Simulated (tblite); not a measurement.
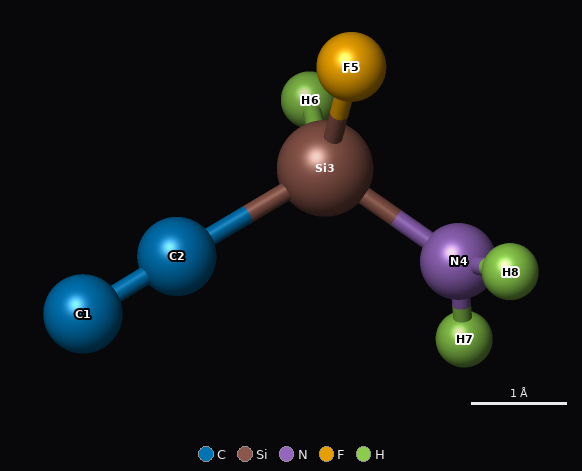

Figure 1. The structure (ball-and-stick view, seen on its broad side; atoms are numbered from 1 in the order of the input). Bond lengths as drawn: C–C 1.20 Å, C–Si 1.87 Å, F–Si 1.61 Å, H–N 1.00 to 1.01 Å, H–Si 1.45 Å and N–Si 1.71 Å.

C$_{2}$H$_{3}$FNSi: polarizability calculation

The run: polarizability calculation of C$_{2}$H$_{3}$FNSi, multiplicity 2, SMILES [C]#C[SiH](N)F. Method and program: GFN1-xTB, U-SCC (tblite 0.8.0).

The geometry comes from this level: GFN2-xTB.

The input (job.py)
```python
"""GFN1-xTB finite-field polarizability"""
import json
import numpy as np
from tblite.interface import Calculator
from tblite.library import ffi
from tblite.interface import symbols_to_numbers

symbols = list(map(str, np.loadtxt("input.xyz", skiprows=2, usecols=0, dtype=str, ndmin=1)))
numbers = np.array(symbols_to_numbers(symbols))
positions = np.loadtxt("input.xyz", skiprows=2, usecols=(1, 2, 3), ndmin=2) / 0.52917721

def dipole(field):
    tb = Calculator("GFN1-xTB", numbers, positions, charge=0, uhf=1)
    tb.set("verbosity", 0)
    tb.set("accuracy", 0.01)
    tb.add("spin-polarization", 1.0)
    tb.add("electric-field", ffi.new("double[3]", list(field)))
    return tb.singlepoint()

F = 0.001  # field step, atomic units
res = dipole([0.0, 0.0, 0.0])
alpha = np.array([(dipole(F * v).get('dipole') - dipole(-F * v).get('dipole')) / (2 * F) for v in np.eye(3)])
print(f"E = {res.get('energy'):.8f} Eh")
print("polarizability tensor (bohr^3)")
for row in alpha:
    print("".join(f"{v:12.4f}" for v in row))
w = np.linalg.eigvalsh((alpha + alpha.T) / 2)
print("principal values", np.round(w, 3), " isotropic %.3f" % w.mean())
out = {k: np.asarray(res.get(k)).tolist() for k in ("energy", "gradient", "charges", "dipole", "orbital-energies", "orbital-occupations")}
out.update(symbols=symbols, positions=(positions * 0.529177210903).tolist(), alpha=alpha.tolist())
json.dump(out, open("results.json", "w"))
```

File input.xyz
```
8

C      2.340800    -0.981020     1.362670
C      1.398940    -0.374320     0.932710
Si    -0.050420     0.557580     0.213910
N     -1.057870    -0.400220    -0.783160
F      0.532940     1.675210    -0.781600
H     -0.798940     1.226900     1.260770
H     -1.489450    -1.237850    -0.434040
H     -0.876000    -0.466290    -1.771250
```

Run on 1 thread of Intel Xeon @ 2.50GHz (Skylake/Cascade Lake), 189 GiB of memory available, shared host.

Launched with:
```bash
python job.py
```

Log
```
E = -16.00216963 Eh
polarizability tensor (bohr^3)
     64.9306    -13.0017     19.0088
    -12.9975     38.2154     -6.4262
     18.9941     -6.4275     39.4757
principal values [29.286 33.245 80.091]  isotropic 47.541
```

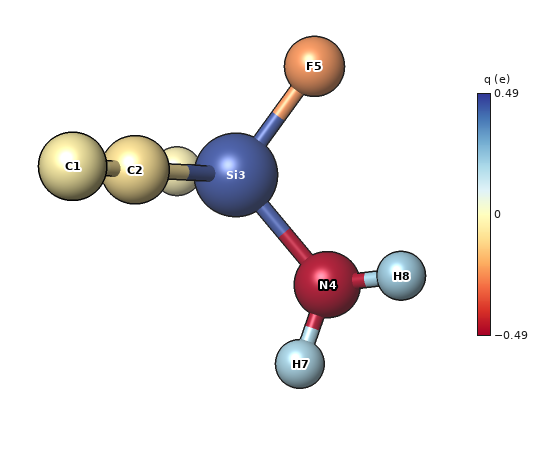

Figure 2. Mulliken charges, as the colour of each atom (ball-and-stick view, seen at a tilt; atoms are numbered from 1 in the order of the input). By element: C −0.09 to −0.04, Si +0.45, N −0.47, F −0.24 and H −0.04 to +0.22 e.

Results in brief

```csv
quantity,value
outcome,converged
total energy,−16.002170 hartree
basis functions,31
largest force,1.313 eV/Å
dipole moment,2.76 D
peak memory,0.067 GiB
```

Time and hardware: the tblite run behind this (8 atoms in its input) took 0.49 s of wall time on one thread of Intel Xeon at 2.5 GHz (Skylake/Cascade Lake). The machine was shared, so the time is rough.
